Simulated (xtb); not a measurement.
# C2H6OSSi− (SMILES C[C]([O-])S[SiH3]): GFN1-xTB

What is the vertical ionisation energy of C2H6OSSi− at GFN1-xTB? 

Program for the calculation: xtb 6.7.1.

2 further runs of the same task are left out: 2 set aside as unsound or not needed.

### 1 Starting point

The species is C2H6OSSi− (11 atoms), meant as a doublet with charge -1. SMILES: `C[C]([O-])S[SiH3]`. The shape is that of a GFN2-xTB optimisation. This is one conformer, not always the lowest.

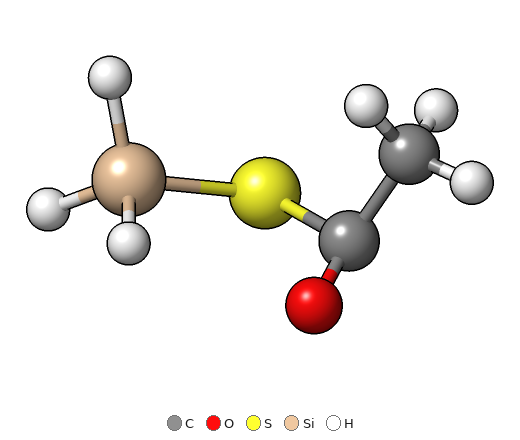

The structure, seen from a chosen angle (carbon grey, oxygen red, sulfur yellow, silicon light orange, hydrogen white).

### 2 Energy and forces at GFN1-xTB

File mol.coord:

```
$coord
      0.297839734502      1.770030871892     -3.124095229231  c
     -1.233273063453     -0.401018780907     -2.043493139387  c
     -0.594451147024     -2.662038294499     -2.284678884673  o
     -2.474785332810      0.632510231173      1.233197474408  s
      0.032144241380     -1.213846678892      3.670093798419  si
      0.518314081462      1.469507726293     -5.153925648737  h
      2.193253934763      1.889952891761     -2.286965453283  h
     -0.677164459498      3.552023710153     -2.793166390287  h
     -1.308351882385     -2.146464315917      5.908984619092  h
      2.078509764476      0.463927763596      4.527802691865  h
      1.167964128586     -3.354566227391      2.346265059074  h
$end
```

On the command line:

```console
xtb mol.coord -c -1 -u 1 --gfn 1 --grad --parallel 1 > mol.out
```

Standard output:

```text
* xtb version 6.7.1
[...]
          :  # basis functions                  44          :
[...]
          :  # electrons                        31          :
[...]
          :  Hamiltonian                  GFN1-xTB          :
[...]
          :  net charge                         -1          :
          :  unpaired electrons                  1          :
[...]
   *** convergence criteria satisfied after 11 iterations ***
[...]
         ::                     SUMMARY                     ::
         :::::::::::::::::::::::::::::::::::::::::::::::::::::
         :: total energy             -17.947348924434 Eh    ::
         :: gradient norm              0.039579378307 Eh/a0 ::
         :: HOMO-LUMO gap              2.153210854670 eV    ::
         ::.................................................::
         :: SCC energy               -18.077488144262 Eh    ::
         :: -> electrostatic           0.157870697031 Eh    ::
         :: repulsion energy           0.134420705505 Eh    ::
         :: dispersion energy         -0.004281485677 Eh    ::
         :: halogen bond corr.         0.000000000000 Eh    ::
         :: add. restraining           0.000000000000 Eh    ::
         :: total charge              -1.000000000000 e     ::
         :::::::::::::::::::::::::::::::::::::::::::::::::::::
[...]
        16        1.0000           -0.0901629              -2.4535 (HOMO)
        17                         -0.0110338              -0.3002 (LUMO)
[...]
     #   Z sym  total        # sym  WBO       # sym  WBO       # sym  WBO
 ---------------------------------------------------------------------------
     1   6 c    3.986 --     8 h    0.990     2 c    0.985     6 h    0.980
                             7 h    0.968
     2   6 c    3.494 --     3 o    1.605     1 c    0.985     4 s    0.709
                             5 si   0.138
     3   8 o    1.884 --     2 c    1.605     4 s    0.102
     4  16 s    2.482 --     5 si   1.590     2 c    0.709     3 o    0.102
     5  14 si   4.672 --     4 s    1.590    11 h    0.949     9 h    0.945
                            10 h    0.945     2 c    0.138
     6   1 h    1.034 --     1 c    0.980
     7   1 h    1.013 --     1 c    0.968
     8   1 h    1.043 --     1 c    0.990
     9   1 h    0.988 --     5 si   0.945
    10   1 h    0.988 --     5 si   0.945
[...]
          | TOTAL ENERGY              -17.947348924434 Eh   |
          | GRADIENT NORM               0.039579378307 Eh/α |
          | HOMO-LUMO GAP               2.153210854670 eV   |
           -------------------------------------------------
[...]
```

Standard error:

```text
normal termination of xtb
```

Wall time 0.055 s (1 thread of Intel Xeon Platinum 8559C (Emerald Rapids), shared host).

### 3 Singlet neutral C2H6OSSi at the same level

File mol.xyz:

```xyz
11

C      0.15761000     0.93666000    -1.65320000
C     -0.65262000    -0.21221000    -1.08137000
O     -0.31457000    -1.40869000    -1.20900000
S     -1.30960000     0.33471000     0.65258000
Si     0.01701000    -0.64234000     1.94213000
H      0.27428000     0.77763000    -2.72734000
H      1.16062000     1.00012000    -1.21021000
H     -0.35834000     1.87965000    -1.47808000
H     -0.69235000    -1.13586000     3.12690000
H      1.09990000     0.24550000     2.39601000
H      0.61806000    -1.77516000     1.24159000
```

On the command line:

```console
xtb mol.xyz --grad --gfn 1 --parallel 1 > run.log 2> xtb.err
```

Standard output:

```text
* xtb version 6.7.1
[...]
          :  # basis functions                  44          :
[...]
          :  # electrons                        30          :
[...]
          :  Hamiltonian                  GFN1-xTB          :
[...]
          :  net charge                          0          :
          :  unpaired electrons                  0          :
[...]
   *** convergence criteria satisfied after 12 iterations ***
[...]
         ::                     SUMMARY                     ::
         :::::::::::::::::::::::::::::::::::::::::::::::::::::
         :: total energy             -17.732547787348 Eh    ::
         :: gradient norm              0.146393206956 Eh/a0 ::
         :: HOMO-LUMO gap              2.568247200386 eV    ::
         ::.................................................::
         :: SCC energy               -17.862687007180 Eh    ::
         :: -> electrostatic           0.051173199405 Eh    ::
         :: repulsion energy           0.134420705509 Eh    ::
         :: dispersion energy         -0.004281485677 Eh    ::
         :: halogen bond corr.         0.000000000000 Eh    ::
         :: add. restraining           0.000000000000 Eh    ::
         :: total charge              -0.000000000000 e     ::
         :::::::::::::::::::::::::::::::::::::::::::::::::::::
[...]
        15        2.0000           -0.4371420             -11.8952 (HOMO)
        16                         -0.3427607              -9.3270 (LUMO)
[...]
     #   Z sym  total        # sym  WBO       # sym  WBO       # sym  WBO
 ---------------------------------------------------------------------------
     1   6 C    3.991 --     2 C    1.013     8 H    0.985     6 H    0.970
                             7 H    0.947
     2   6 C    3.817 --     3 O    1.829     1 C    1.013     4 S    0.865
     3   8 O    2.089 --     2 C    1.829     4 S    0.123
     4  16 S    2.394 --     5 Si   1.311     2 C    0.865     3 O    0.123
     5  14 Si   4.256 --     4 S    1.311    11 H    0.937     9 H    0.934
                            10 H    0.934
     6   1 H    1.001 --     1 C    0.970
     7   1 H    1.000 --     1 C    0.947
     8   1 H    1.014 --     1 C    0.985
     9   1 H    0.991 --     5 Si   0.934
    10   1 H    0.990 --     5 Si   0.934
    11   1 H    0.996 --     5 Si   0.937
[...]
          | TOTAL ENERGY              -17.732547787348 Eh   |
          | GRADIENT NORM               0.146393206956 Eh/α |
          | HOMO-LUMO GAP               2.568247200386 eV   |
           -------------------------------------------------
[...]
```

Standard error:

```text
normal termination of xtb
```

It took 0.043 s on 1 thread of Intel Xeon Platinum 8559C (Emerald Rapids), shared host.

### 4 Results

Level: GFN1-xTB.

| quantity | value |
| --- | --- |
| doublet C2H6OSSi−: total energy | -17.94735 Eh |
| doublet C2H6OSSi−: HOMO energy (partly filled) | -2.45 eV |
| doublet C2H6OSSi−: LUMO energy | -0.30 eV |
| doublet C2H6OSSi−: dispersion energy | -11.24 kJ/mol |
| doublet C2H6OSSi−: largest force on an atom | 1.404 eV/Å |
| singlet neutral C2H6OSSi: total energy | -17.73255 Eh |
| singlet neutral C2H6OSSi: dipole moment | 3.54 D |
| singlet neutral C2H6OSSi: HOMO energy | -11.90 eV |
| singlet neutral C2H6OSSi: LUMO energy | -9.33 eV |
| singlet neutral C2H6OSSi: HOMO–LUMO gap | 2.57 eV |
| singlet neutral C2H6OSSi: dispersion energy | -11.24 kJ/mol |
| singlet neutral C2H6OSSi: largest force on an atom | 5.552 eV/Å |
| vertical detachment energy (to the singlet neutral) | 5.845 eV |

The vertical ionisation energy comes to 5.85 eV (564 kJ/mol). The largest force (doublet C2H6OSSi−) is 1.40 eV/Å: the shape isn't a stationary point for this species at this level. Only the singlet of the ionised species was computed; a triplet could lie lower. xTB total energies overstate such differences by several eV unless an empirical shift is taken off; none is applied here. Mulliken charges (singlet neutral C2H6OSSi) run from -0.45 on O3 to +0.44 on C2.
